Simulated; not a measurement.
## CdInCl3 (model cell, started as cubic perovskite with Cd in the octahedra): phonon inputs changed

Which inputs matter for the phonons of CdInCl3 (model cell, started as cubic perovskite with Cd in the octahedra), and which break the run?

Calculated with an electronic-structure code; DFT PBEsol, scalar-relativistic, plane waves, PAW; PAW set soft_1.

The structure was built from a prototype and need not be the compound's stable phase.

### Step 1. Starting point

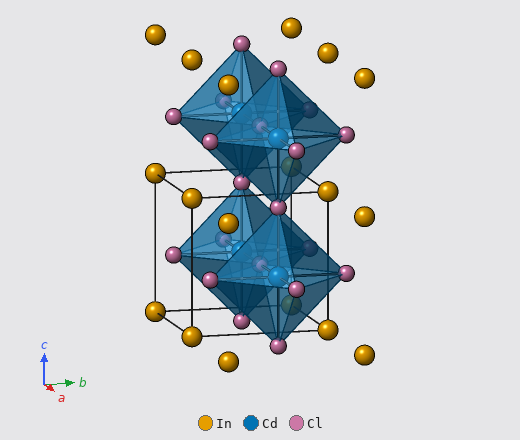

The cell as given, slightly off an axis (indium orange, cadmium blue, chlorine pink). 2×1×2 cells are drawn. Some periodic images of atoms are drawn too.

### Step 2. Modes at Γ

The cell comes from relaxations at this level that are not shown. The zone centre comes first: it holds the modes that light can see, as far as symmetry allows. The response to a homogeneous field gives the Born charges and the dielectric tensor.

The input, input.yaml:

```yaml
crystal:
  lattice:
    - [5.1238010624, 0.0, 0.0]
    - [0.0, 5.1238010624, 0.0]
    - [0.0, 0.0, 5.1238010624]
  atoms:
    - { symbol: In, position: [0.0, 0.0, 0.0] }
    - { symbol: Cd, position: [0.5, 0.5, 0.5] }
    - { symbol: Cl, position: [0.5, 0.5, 0.0] }
    - { symbol: Cl, position: [0.5, 0.0, 0.5] }
    - { symbol: Cl, position: [0.0, 0.5, 0.5] }
kpoints:
  mp_grid: { grid: [6, 6, 6] }
hamiltonian:
  xc: pbesol
  pseudopotentials: { kind: paw, paw: { folder: soft_1 }, xc_functional: pbe }
scf:
  occupations: { method: fixed }
output:
  eigenvalues: true
phonons:
  method: dfpt
  dielectric: true
  rigid_motions: translations
```

Launch:

```sh
> dft run input.yaml --threads 4 --pin off --max-ram 16384MiB --backend cpu --events-out ev --progress --plain --runs-dir out
```

Numbers of over 12 decimals in the logs are rounded to 6 here.

Output:

```text
Engine: dft, aarch64-unknown-linux-gnu
Pseudopotentials: kind: paw
Pseudopotential: In, paw, valence charge 13, recommended cutoff 420 eV (normal), soft_1/In.paw
Pseudopotential: Cd, paw, valence charge 20, recommended cutoff 420 eV (normal), soft_1/Cd.paw
Pseudopotential: Cl, paw, valence charge 7, recommended cutoff 420 eV (normal), soft_1/Cl.paw
Functional definition: PBEsol
  exchange = pbesol_x
  correlation = pbesol_c
Crystal: 5 atoms, lattice volume = 134.517 Å³
Basis set: ecut = 420 eV, 2601 PW (Γ), exchange–correlation on 72×72×72 points (8 copies of the dense FFT grid, shifted against one another)
Bands: 33, of which v1, the nominal top of the filled ones, is band 27 counted from 1 (26 counted from 0)
Symmetry: 48 space group operations
k-points: 80 of 216 (irreducible under 2 space group operations, time reversal used)
Non-local potential: In, projectors of the file, l = 0: 2, l = 1: 2, l = 2: 2, l = 3: 1
Non-local potential: Cd, projectors of the file, l = 0: 3, l = 1: 2, l = 2: 2, l = 3: 1
Non-local potential: Cl, projectors of the file, l = 0: 2, l = 1: 2, l = 2: 1
PAW form: soft (Blöchl's): semilocal exchange-correlation on the pseudo side does not see the compensation charge
PAW frozen core: In, regenerated for the run's functional, and the local potential with it (the file was generated under x = pbe(κ = 0.804, μ = 0.219515), c = pbe(β = 0.066725))
PAW frozen core: Cd, regenerated for the run's functional, and the local potential with it (the file was generated under x = pbe(κ = 0.804, μ = 0.219515), c = pbe(β = 0.066725))
PAW frozen core: Cl, regenerated for the run's functional, and the local potential with it (the file was generated under x = pbe(κ = 0.804, μ = 0.219515), c = pbe(β = 0.066725))
PAW one-centre angular grid: In, 590 points (default); XC on 64 Gauss nodes
PAW one-centre angular grid: Cd, 590 points (default); XC on 64 Gauss nodes
PAW one-centre angular grid: Cl, 110 points (default); XC on 64 Gauss nodes
Initial density: superposition of atomic densities (chi_scale 0.1, normalization cell, long waves kept (reshape's long-wave potential 0.01 eV rms))
Initial wavefunctions: pseudopotential atomic-orbital guess
Functional: x = pbesol(κ = 0.804, μ = 0.123457), c = pbesol(β = 0.046)
SCF iter   1: F=—  HF=-16897.999292 eV  |F-HF|=—  |Δ(HF+E_count)|=         —  Δρ=5.12e-2  dr2=3.92e0  ethr=3.10e-3  ⟨swp⟩=4.9  Hψ=9283  notcnv=0  defer=260
preconditioner: auto → Resta (q_TF=auto, 2.343 Å⁻¹)  ε∞=3.7  [insulator: Δε(μ)=1.014 eV  Ē_g=13.207 eV  n_scr=26 (ndim 8)  ℏωp=21.7 eV  f_vac=0.015  ε∞_Penn≈3.7]
SCF iter   2: F=—  HF=-16896.565127 eV  |F-HF|=—  |Δ(HF+E_count)|=    1.43e0  Δρ=1.33e-2  dr2=2.53e-1  ethr=3.10e-3  ⟨swp⟩=3.0  Hψ=5943  notcnv=0  defer=266
SCF iter   3: F=—  HF=-16896.486445 eV  |F-HF|=—  |Δ(HF+E_count)|=   7.87e-2  Δρ=5.45e-3  dr2=3.43e-2  ethr=4.68e-4  ⟨swp⟩=3.0  Hψ=4450  notcnv=0  defer=303
SCF iter   4: F=—  HF=-16896.479002 eV  |F-HF|=—  |Δ(HF+E_count)|=   7.44e-3  Δρ=9.61e-4  dr2=1.62e-3  ethr=6.34e-5  ⟨swp⟩=3.2  Hψ=4950  notcnv=0  defer=309
SCF iter   5: F=—  HF=-16896.479110 eV  |F-HF|=—  |Δ(HF+E_count)|=   1.07e-4  Δρ=3.32e-4  dr2=1.37e-4  ethr=3.00e-6  ⟨swp⟩=2.5  Hψ=4343  notcnv=0  defer=309
SCF iter   6: F=—  HF=-16896.479204 eV  |F-HF|=—  |Δ(HF+E_count)|=   9.44e-5  Δρ=7.48e-5  dr2=9.13e-6  ethr=2.54e-7  ⟨swp⟩=2.0  Hψ=3973  notcnv=0  defer=309
SCF iter   7: F=—  HF=-16896.479210 eV  |F-HF|=—  |Δ(HF+E_count)|=   6.40e-6  Δρ=2.35e-5  dr2=8.93e-7  ethr=1.69e-8  ⟨swp⟩=2.0  Hψ=4321  notcnv=0  defer=220
SCF iter   8: F=—  HF=-16896.479211 eV  |F-HF|=—  |Δ(HF+E_count)|=   9.63e-7  Δρ=5.37e-6  dr2=7.53e-8  ethr=1.65e-9  ⟨swp⟩=2.0  Hψ=4076  notcnv=0  defer=162
SCF iter   9: F=—  HF=-16896.479211 eV  |F-HF|=—  |Δ(HF+E_count)|=   1.23e-7  Δρ=1.03e-6  dr2=1.70e-9  ethr=1.39e-10  ⟨swp⟩=2.1  Hψ=4255  notcnv=0  defer=162
SCF iter  10: F=-16896.479211 eV  HF=-16896.479211 eV  |F-HF|=9.09e-11  |Δ(HF+E_count)|=   2.00e-9  Δρ=2.87e-7  dr2=8.69e-11  ethr=1.00e-12  ⟨swp⟩=15.2  Hψ=20426  notcnv=0
SCF 1 converged in 10 iterations: F = -16896.479211 eV  dr2 = 8.69e-11
  greatest PAW one-centre occupation: 1.000 electrons in one spin orbital (limit 2), on the Cd atom at site 1 (counted from 0), in its partial waves of l = 0
DFPT response loops at Γ: preconditioner auto → Resta (q_TF=auto, 2.343 Å⁻¹)  ε∞=5.8 (no band partly filled); β = 1.00, the filter's whole step (`scf.mixing.beta` (0.50) is not read by the response loops at its default; to damp them type it under 1.00, their step now; it binds the ground state too); Broyden in place of MSR1
── the response to a field inside a basis, on 6×6×6 k-points: an SCF that follows is theirs, and a resumed run solves both again ──
Bands: 28, of which v1, the nominal top of the filled ones, is band 27 counted from 1 (26 counted from 0)
k-points: 10 of 216
Initial density: handed on by an earlier stage of this run
Initial wavefunctions: pseudopotential atomic-orbital guess (no wavefunctions were taken with the density)
Eigensolver: Dense (10 Hₖ)
SCF iter   1: F=—  HF=-16896.443989 eV  |F-HF|=—  |Δ(HF+E_count)|=         —  Δρ=2.00e-4  dr2=9.50e-6  ethr=1.00e-1
preconditioner: auto → Resta (q_TF=auto, 2.343 Å⁻¹)  ε∞=5.2  [insulator: Δε(μ)=2.368 eV  Ē_g=10.647 eV  n_scr=26 (ndim 8)  ℏωp=21.7 eV  f_vac=0.033  ε∞_Penn≈5.2]
SCF iter   2: F=—  HF=-16896.443997 eV  |F-HF|=—  |Δ(HF+E_count)|=   7.40e-6  Δρ=1.05e-4  dr2=2.72e-6  ethr=1.76e-8
SCF iter   3: F=-16896.444000 eV  HF=-16896.444000 eV  |F-HF|=1.75e-9  |Δ(HF+E_count)|=   3.29e-6  Δρ=1.01e-5  dr2=6.18e-8  ethr=5.04e-9
SCF 1 converged in 3 iterations: F = -16896.444000 eV  dr2 = 6.18e-8
DFPT response loops at Γ: preconditioner auto → Resta (q_TF=auto, 2.343 Å⁻¹)  ε∞=5.0 (no band partly filled); β = 1.00, the filter's whole step (`scf.mixing.beta` (0.50) is not read by the response loops at its default; to damp them type it under 1.00, their step now; it binds the ground state too); Broyden in place of MSR1
SCF converged after 10 iterations
Free energy (F): -16896.479211 eV
Harris-Foulkes:  -16896.479211 eV  (|F-HF|=9.09e-11)
Internal energy: -16896.479211 eV  (E = F + TS)
E sigma→0 (E₀):  -16896.479211 eV
Fermi energy:    3.915981 eV
--- Per-component energies (eV) ---
  E_band       = -666.048755
  E_kinetic    = 1109.343915
  E_local      = -6364.348484  (includes V_loc(G=0)·N_el)
  E_nonlocal   = 548.715003
  E_hartree    = 2753.443058
  E_xc         = -616.019400
  E_vxc        = -632.291148  (∫ρ·V_xc dr)
  E_paw        = -10087.037413  (= ΣΔE_a)
  E_vpaw       = -834.354583  (= ΣTr[D̂ρ^β])
  E_aug_tail   = 0.000832  (compensation charges beyond the density's cutoff)
  E_ewald      = -4241.389884
  E_core_change = 0.813161  (= ΣΔE_core)
  E_smearing   = -0.000000  (= −TS)
  E_closure    = 0.000000  (closes the sum)
  Σ components = -16896.479211   (vs F -16896.479211, Δ=0.00e0)
--- Band table (eV; the first three rows and the last of 80) ---
  k-point 0: bands = [... 23 lower, 2.8508, 2.9131, 2.9131, 2.9131, 5.7042, 9.7165, 9.7165, 9.7165, ... 2 higher]
  k-point 1: bands = [... 23 lower, 2.8115, 2.9085, 2.9085, 3.0922, 6.2750, 8.9593, 9.4883, 9.4883, ... 2 higher]
  k-point 2: bands = [... 23 lower, 2.7237, 2.9376, 2.9376, 3.5544, 7.5691, 7.9360, 9.1346, 9.1346, ... 2 higher]
  k-point 79: bands = [... 23 lower, 3.5251, 3.5251, 3.9160, 3.9160, 9.4618, 9.4618, 9.4618, 10.0811, ... 2 higher]
--- Phonons (Γ-DFPT): 4 representative perturbations + reference, on 80 of 216 k-points (Σ response iterations 12) ---
  k mesh reduced under 2 symmetry operations, with k and −k counted as one. Each operation leaves every solved perturbation unchanged. A smaller set is not considered because the run solves the response to a homogeneous field
  ASR residual: 1.543e-4 → 0.000e0 eV/Å²; symmetrization residual: 2.007e-5 eV/Å²
  ASR residual per site (eV/Å²): 1.54e-4 9.58e-5 5.76e-5 5.76e-5 5.76e-5
  Γ frequencies (cm⁻¹): -56.45 -56.45 -56.45 0.00 0.00 0.00 36.14 36.14 36.14 53.22 53.22 53.22 265.25 265.25 265.25
  ε∞ (high-frequency dielectric tensor):
        4.407044    -0.000000     0.000000
       -0.000000     4.407044     0.000000
        0.000000     0.000000     4.407044
  softest optical mode at Γ: -56.45 cm⁻¹; the repairs (sum rule, projections) moved no ω² at Γ by more than (1.66 cm⁻¹)²
  Born effective charges Z* (e; rows j = field, columns β = displacement):
    site 0:
         1.96547    0.00000    0.00000
        -0.00000    1.96547   -0.00000
         0.00000    0.00000    1.96547
    site 1:
         2.69025   -0.00000    0.00000
         0.00000    2.69025   -0.00000
        -0.00000    0.00000    2.69025
    site 2:
        -1.24861    0.00000    0.00000
        -0.00000   -1.24861   -0.00000
         0.00000    0.00000   -2.15850
    site 3:
        -1.24861    0.00000    0.00000
         0.00000   -2.15850   -0.00000
         0.00000    0.00000   -1.24861
    site 4:
        -2.15850   -0.00000    0.00000
        -0.00000   -1.24861    0.00000
        -0.00000    0.00000   -1.24861
  Z* charge neutrality: 1.842e-3 e pre-enforcement
  solved inside a basis spanned on kpoints, on 6×6×6 k-points, its susceptibility summed on 10×10×10: ε∞ is read to err by 1.1e-2, Z* by 2.3e-2 e (field_mesh: kpoints solves on kpoints); Z* is corrected for what the basis lacks
  optical modes at Γ without the LO–TO term, one row a degenerate level:
      ω (cm⁻¹)  modes    IR ((D/Å)²/amu)
        -56.45      3             9.8438
         36.14      3             0.0000
         53.22      3             2.5638
        265.25      3             9.5612
  optical modes at Γ + LO–TO along q̂ = [1.0000, 0.0000, 0.0000]:
      ω (cm⁻¹)  modes    IR ((D/Å)²/amu)
        -56.45      2             6.5626
         31.38      1             0.1757
         36.14      3             0.0000
         53.22      2             1.7092
        105.57      1             2.6409
        265.25      2             6.3741
        290.21      1             4.5063
  optical modes at Γ + LO–TO along q̂ = [0.0000, 1.0000, 0.0000]:
      ω (cm⁻¹)  modes    IR ((D/Å)²/amu)
        -56.45      2             6.5626
         31.38      1             0.1757
         36.14      3             0.0000
         53.22      2             1.7092
        105.57      1             2.6409
        265.25      2             6.3741
        290.21      1             4.5063
  optical modes at Γ + LO–TO along q̂ = [0.0000, 0.0000, 1.0000]:
      ω (cm⁻¹)  modes    IR ((D/Å)²/amu)
        -56.45      2             6.5626
         31.38      1             0.1757
         36.14      3             0.0000
         53.22      2             1.7092
        105.57      1             2.6409
        265.25      2             6.3741
        290.21      1             4.5063
```

The job ended after 60 s (4 threads of Arm Neoverse V2, shared host; peak memory 1.6 GiB).

In the SCF lines HF is the Harris–Foulkes energy and dr2 the Hartree energy of the density residual, in eV; the loop may stop once dr2 is under the threshold and the program's other checks hold. Hψ counts applications of the Hamiltonian.

Numbers from this step:

```yaml
gap_on_the_k_mesh: 1.788 eV
volume_per_atom: 26.90 Å³
sum_rule_residual_before_enforcement: 1.54e-4 eV/Å²
miss_of_the_charge_sum_rule: 0.001842 e
estimated_error_of_the_dielectric_tensor: 0.01148
estimated_error_of_the_born_charges: 0.02271 e
point_group: m-3m
highest_optical_mode_at_the_zone_centre_no_lo_to_term: 265.2 cm⁻¹
lowest_optical_zone_centre_mode: -56.45 cm⁻¹
mean_high_frequency_dielectric_constant: 4.407
largest_born_charge_third_of_the_trace: 2.690 e
top_of_the_zone_centre_spectrum_with_the_field: 290.2 cm⁻¹
```

Without the LO-TO term. Patterns of degenerate modes are one choice out of their space. Modes at Γ, with each element's share of the kinetic energy (negative means imaginary):

```
mode  frequency (cm⁻¹)  symmetry  In %  Cd %  Cl %
   1             -56.5       T1u    48     0    52
   2             -56.5       T1u    48     0    52
   3             -56.5       T1u    48     0    52
   4               0.0  acoustic    34    34    32
   5               0.0  acoustic    34    34    32
   6               0.0  acoustic    34    34    32
   7              36.1       T2u     0     0   100
   8              36.1       T2u     0     0   100
   9              36.1       T2u     0     0   100
  10              53.2       T1u    18    53    29
  11              53.2       T1u    18    53    29
  12              53.2       T1u    18    53    29
  13             265.2       T1u     0    13    87
  14             265.2       T1u     0    13    87
  15             265.2       T1u     0    13    87
```

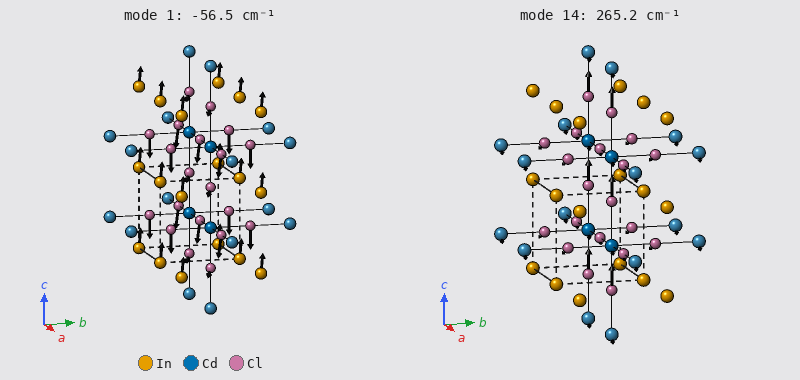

Displacement patterns of modes 1 and 14 at Γ; arrows are exaggerated. 2×1×2 cells are drawn. Some periodic images of atoms are drawn too.

Before it was imposed, the acoustic sum rule was missed by 1.5e-4 eV/Å² and the charge sum rule by 0.0018 e. Small misses are needed for a sound result but don't prove that mesh and cutoff are converged. The lowest optical mode is imaginary, 56.5i cm⁻¹, so the energy falls along it.

### Step 3. Phonons on a q mesh

Stability and thermal properties need the whole zone. Linear response on a 2×2×2 q mesh gives force constants as far as a supercell of that size would, and the tensors from the zone-centre run are typed in so that the long-range dipole term is interpolated apart.

input.yaml, the sections that differ from step 2:

```yaml
phonons:
  method: dfpt
  qmesh: [2, 2, 2]
  temperatures: { t_max: 1000, t_step: 50 }
  qpath:
    path:
      - [[0.0, 0.0, 0.0], [0.0, 0.5, 0.0], [0.5, 0.5, 0.0], [0.0, 0.0, 0.0], [0.5, 0.5, 0.5], [0.0, 0.5, 0.0]]
      - [[0.5, 0.5, 0.5], [0.5, 0.5, 0.0]]
    npoints: 10
  non_analytic_term:
    high_frequency_dielectric_tensor: [[4.407, 0.0, 0.0], [0.0, 4.407, 0.0], [0.0, 0.0, 4.407]]
    born_effective_charges:
      - { species: In, tensor: [[1.9655, 0.0, 0.0], [0.0, 1.9655, 0.0], [0.0, 0.0, 1.9655]] }
      - { species: Cd, tensor: [[2.6902, 0.0, 0.0], [0.0, 2.6902, 0.0], [0.0, 0.0, 2.6902]] }
      - { species: Cl, tensor: [[-1.2486, 0.0, 0.0], [0.0, -1.2486, 0.0], [0.0, 0.0, -2.1585]] }
      - { species: Cl, tensor: [[-1.2486, 0.0, 0.0], [0.0, -2.1585, 0.0], [0.0, 0.0, -1.2486]] }
      - { species: Cl, tensor: [[-2.1585, 0.0, 0.0], [0.0, -1.2486, 0.0], [0.0, 0.0, -1.2486]] }
    source: "zone-centre run at this cell"
# crystal, kpoints, hamiltonian, scf, output: as in step 2
```

Output:

```text
[...]
Crystal: 5 atoms, lattice volume = 134.517 Å³
Basis set: ecut = 420 eV, 2601 PW (Γ), exchange–correlation on 72×72×72 points (8 copies of the dense FFT grid, shifted against one another)
Bands: 33, of which v1, the nominal top of the filled ones, is band 27 counted from 1 (26 counted from 0)
Symmetry: 48 space group operations
k-points: 20 of 216
[...]
SCF iter   1: F=—  HF=-16897.999296 eV  |F-HF|=—  |Δ(HF+E_count)|=         —  Δρ=5.12e-2  dr2=3.92e0  ethr=3.10e-3  ⟨swp⟩=4.8  Hψ=2312  notcnv=0  defer=63
[...]
SCF iter  12: F=-16896.479211 eV  HF=-16896.479211 eV  |F-HF|=0.00e0  |Δ(HF+E_count)|=  1.46e-11  Δρ=1.54e-8  dr2=1.59e-13  ethr=1.00e-12  ⟨swp⟩=6.0  Hψ=2896  notcnv=0
SCF 1 converged in 12 iterations: F = -16896.479211 eV  dr2 = 1.59e-13
[...]
NSCF: frozen V_eff on 20 k-points
[...]
DFPT response loops at q = (0, 0, 0) (fractional): preconditioner auto → Resta (q_TF=auto, 2.343 Å⁻¹)  ε∞=5.8 (no band partly filled); β = 1.00, the filter's whole step (`scf.mixing.beta` (0.50) is not read by the response loops at its default; to damp them type it under 1.00, their step now; it binds the ground state too); Broyden in place of MSR1
[...]
SCF converged after 12 iterations
Free energy (F): -16896.479211 eV
[...]
Internal energy: -16896.479211 eV  (E = F + TS)
E sigma→0 (E₀):  -16896.479211 eV
Fermi energy:    3.915982 eV
[...]
--- Band table (eV; the first three rows and the last of 20) ---
  k-point 0: bands = [... 23 lower, 2.8508, 2.9131, 2.9131, 2.9131, 5.7042, 9.7165, 9.7165, 9.7165, ... 2 higher]
  k-point 1: bands = [... 23 lower, 2.8115, 2.9085, 2.9085, 3.0922, 6.2750, 8.9593, 9.4883, 9.4883, ... 2 higher]
  k-point 2: bands = [... 23 lower, 2.7237, 2.9376, 2.9376, 3.5544, 7.5691, 7.9360, 9.1346, 9.1346, ... 2 higher]
  k-point 19: bands = [... 23 lower, 3.5251, 3.5251, 3.9160, 3.9160, 9.4618, 9.4618, 9.4618, 10.0811, ... 2 higher]
--- Phonons (Γ-DFPT): 4 representative perturbations + reference (Σ response iterations 12) ---
  ASR residual: 3.156e-5 → 0.000e0 eV/Å²; symmetrization residual: 1.941e-5 eV/Å²
  ASR residual per site (eV/Å²): 1.62e-5 3.16e-5 1.78e-5 1.78e-5 1.78e-5
[...]
--- Phonons (arbitrary-q DFPT): 4 irreducible q on the 2×2×2 mesh ---
  q = [0.0000, 0.0000, 0.0000] (star 1, of the zone-centre solve; hermiticity 5.05e-6, symmetrization 6.38e-12): -56.45 -56.45 -56.45 -0.00 0.00 0.00 36.14 36.14 36.14 53.22 53.22 53.22 265.25 265.25 265.25
  q = [0.0000, 0.0000, -0.5000] (star 3, 9 solved perturbations in 504 linear systems a pass and spin channel, the states on 64 of 216 k-point pairs; hermiticity 2.74e-6, symmetrization 1.76e-7): -41.23 -41.23 22.40 22.40 42.61 43.25 51.03 51.03 53.23 53.23 94.69 139.68 265.23 265.54 265.54
[...]
sum rule: each row above includes the acoustic sum rule's correction from the zone centre's row sums; it moved no ω² by more than (0.37 cm⁻¹)²
  mesh force constants: q→R imaginary residual 4.87e-18; ASR residual 3.156e-5 → 0.000e0 eV/Å²; symmetrization residual 1.066e-14 eV/Å²
  interpolated dispersion: 63 rows × 15 modes
  density of states and harmonic sums: on the 12×12×12 q-mesh, interpolated from the force constants of a 2×2×2 supercell (with the dipole–dipole term of supplied tensors)
  largest difference from the sums on the solved wave vectors: F 1.25e-1 eV, S 1.66e-4 and C_V 4.83e-5 eV/K
  zero-point energy: 0.083060 eV/cell   skipped modes (ω ≤ 0): 350, of them read as no rigid motion or as one in doubt: 347 (4.233e0 modes/cell left out, lowest -71.70 cm⁻¹)   left out of the sums: 2.82e-1 of the cell's modes: C_V's classical limit lies that fraction below 3 k_B per atom; for a crystal, a wire or a layer, F and S can be off by more, and a phonons.interpolated_qmesh denser along its periods is the remedy for the sampling
```

Run time: 2.2 min. Hardware: 4 threads; peak memory 1.1 GiB; 8.5 min of CPU time.

This step gave:

```
sum-rule residual before enforcement                    : 3.16e-5 eV/Å²
lowest frequency on the path                            : -71.70 cm⁻¹
highest frequency on the path or at a solved wavevector : 312.9 cm⁻¹
lowest mode on the q mesh (acoustic modes at Γ apart)   : -71.7 cm⁻¹
```

Frequencies (cm⁻¹) solved at each irreducible wavevector; negative means imaginary. Frequencies by wavevector, by row:

```csv
q in reciprocal lattice units,star,mode 1,mode 2,mode 3,mode 4,mode 13,mode 14,mode 15
0 0 0,1,-56.5,-56.5,-56.5,0,265.2,265.2,265.2
0 0 -0.5,3,-41.2,-41.2,22.4,22.4,265.2,265.5,265.5
0 -0.5 -0.5,3,-71.7,-46.8,-46.8,-28,169,265.8,293.8
-0.5 -0.5 -0.5,1,-71.4,-71.4,-71.4,-42.9,168.3,168.3,312.9
```

Symmetry leaves 4 wavevectors to solve. The lowest mode among them, the acoustic zeros apart, lies at q = (0, -0.5, -0.5) and is imaginary, 71.7i cm⁻¹, so the energy falls along it.

(Part 1 of 2 ends here.)

[Logs are printed without paths, hosts, clocks, repeated set-up lines and the standing remarks that a program may print on its own settings, such as how far it seeks lower states.]

[Hosts, paths, dates, database ids (printed as entryN), source tags and the programs' standing remarks are cut or masked in the printed files.]
